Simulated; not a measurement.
**Run report: GeH2Cl2, single-point calculation**

GeH2Cl2, SMILES [Cl][GeH2][Cl], computed with PBE/def2-SVPD, RKS.

The geometry comes from this level: PBE0-D4/def2-TZVP.

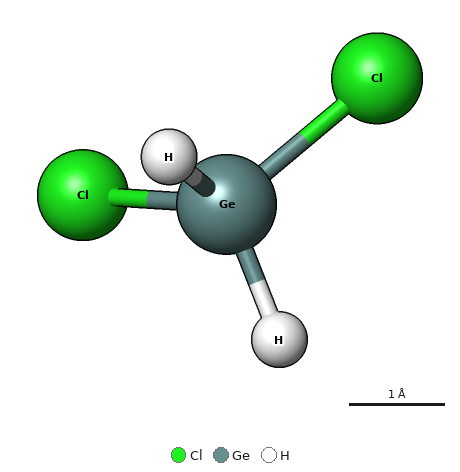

Fig. 1: The structure as given in the input (ball-and-stick view, seen at a tilt). Sticks mark near contacts. Bond lengths as drawn: Cl–Ge 2.14 Å and Ge–H 1.53 Å.

Input
```yaml
crystal:
  periodic: [false, false, false]
  atoms:
    - symbol: Cl
      position_ang: [-1.771500, -0.157700, 0.977200]
    - symbol: Ge
      position_ang: [0.027400, 0.080300, -0.156400]
    - symbol: Cl
      position_ang: [1.579400, -1.030200, 0.811000]
    - symbol: H
      position_ang: [-0.198900, -0.525000, -1.541400]
    - symbol: H
      position_ang: [0.413600, 1.558900, -0.131900]
basis:
  gaussian: {orbitals: def2-SVPD}
hamiltonian: {xc: pbe}
accuracy: high
output: {orbitals: {seedname: orbitals}}
```

Run on 1 thread of Arm Neoverse V1, 24 GiB of memory available, shared host.

Run as:
```bash
dft run run.yaml --threads 1 --pin off --max-ram 3480MiB --events-out events.jsonl --progress --plain --runs-dir runs
```

Output
```
Functional definition: PBE
  name "PBE"
  parameter kappa = 0.804
  parameter beta = 0.06672455060314922
  exchange = pbe_x(kappa = kappa, mu = beta*pi^2/3)
  correlation = pbe_c(beta = beta)
2033 factors; integrals over basis functions are off by at most 4.6e-9 eV
mean field evaluation 1: about -81563.5807 eV, gradient 2.7e1 eV
mean field evaluation 2: about -81562.7389 eV, gradient 3.7e1 eV
mean field evaluation 4: about -81564.7090 eV, gradient 1.2e0 eV
mean field evaluation 8: about -81564.7161 eV, gradient 1.2e-2 eV
mean field evaluation 16: about -81564.7161 eV, gradient 8.0e-7 eV
mean field -81564.71611641 eV, -2997.4480307279 hartree, gradient 8.3e-8 eV, S^2 0.000000; 0 other end points of the search recorded, 0 dependent functions left out
reference -81564.71612016 eV, -2997.4480308655 hartree; 34, 34 occupied and 74, 74 virtual orbitals, 2033 factors
Total energy: -81564.71612016 eV, -2997.4480308655 hartree
```

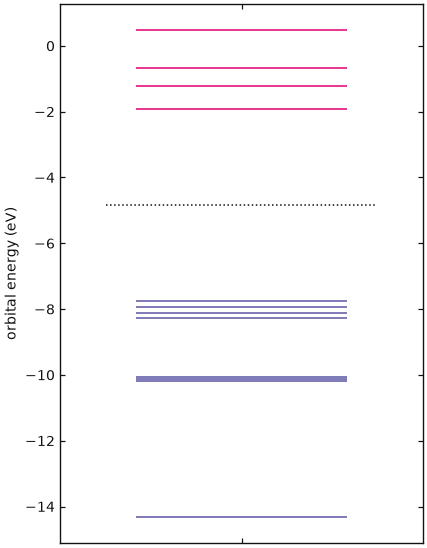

Fig. 2: Orbital energies near the frontier; the dotted line parts filled from empty levels, and levels within 0.02 eV of each other stand side by side. Highest filled −7.74 eV, lowest empty −1.90 eV, 5.84 eV apart.

Key numbers

| quantity | value |
| --- | --- |
| outcome | converged |
| total energy | −2997.448031 hartree |
| basis functions | 108 |
| SCF solution under orbital rotations | stable |
| HOMO | −7.74 eV |
| LUMO | −1.90 eV |
| wall time | 7.8 s |
| peak memory | 0.28 GiB |
